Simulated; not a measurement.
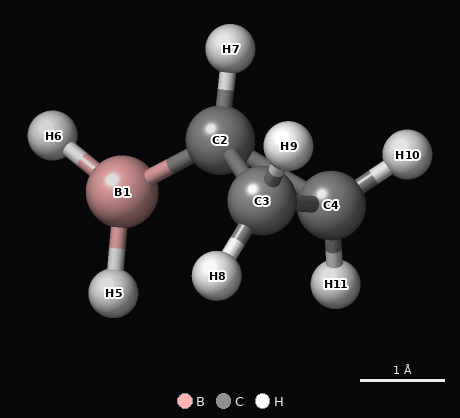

Starting structure of C3H7B. The picture is a ball-and-stick view, seen at a tilt.

The start comes from PBE-D4/def2-SVP.

Theory: RKS PBE0-D4/def2-TZVP.

Input
```yaml
crystal:
  periodic: [false, false, false]
  atoms:
    - {symbol: B, position_ang: [-1.082972, 1.144067, -0.367221]}
    - {symbol: C, position_ang: [0.220232, 0.556457, 0.180744]}
    - {symbol: C, position_ang: [0.166346, -0.868567, 0.786193]}
    - {symbol: C, position_ang: [0.820033, -0.681730, -0.527975]}
    - {symbol: H, position_ang: [-1.894788, 0.392519, -0.886384]}
    - {symbol: H, position_ang: [-1.339615, 2.333324, -0.299636]}
    - {symbol: H, position_ang: [0.969334, 1.216113, 0.648963]}
    - {symbol: H, position_ang: [-0.815822, -1.364517, 0.826288]}
    - {symbol: H, position_ang: [0.795564, -1.030050, 1.675358]}
    - {symbol: H, position_ang: [1.919388, -0.710866, -0.583084]}
    - {symbol: H, position_ang: [0.307699, -1.043751, -1.432746]}
basis:
  gaussian: {orbitals: def2-TZVP}
hamiltonian: {xc: pbe0, dispersion: d4}
relax: {f_tol: 0.005, max_steps: 150}
```

Launched with:
```bash
dft run in.yaml --threads 2 --pin off --events-out ev --progress --plain --max-ram 4352MiB
```

Question: Predict the outcome.

Answer: The energy falls by 0.051 eV in 5 geometry steps. The largest force component goes from 0.62 to 0.0033 eV/Å. The atom that moves furthest after the best rigid fit is H6 (0.036 Å). Largest moves by element: H 0.036 Å, B 0.017 Å, C 0.014 Å. Near-neighbour distances that change, for instance: B1–H5 1.222 → 1.201 Å, C2–H7 1.103 → 1.085 Å, C2–C3 1.549 → 1.534 Å, B1–C2 1.531 → 1.518 Å.

Final geometry:

```xyz
11

B    -1.0722    1.1309   -0.3642
C     0.2206    0.5528    0.1830
C     0.1638   -0.8588    0.7799
C     0.8108   -0.6716   -0.5237
H    -1.8663    0.3865   -0.8720
H    -1.3278    2.2994   -0.3049
H     0.9602    1.1985    0.6441
H    -0.8038   -1.3426    0.8155
H     0.7869   -1.0230    1.6499
H     1.8917   -0.7056   -0.5754
H     0.3016   -1.0234   -1.4117
```

Timing: the PBE0-D4/def2-TZVP relaxation behind this (11 atoms in its input) took 23 s (wall time) on 2 threads of Arm Neoverse V1. The host was shared with other jobs. The program was a development build.
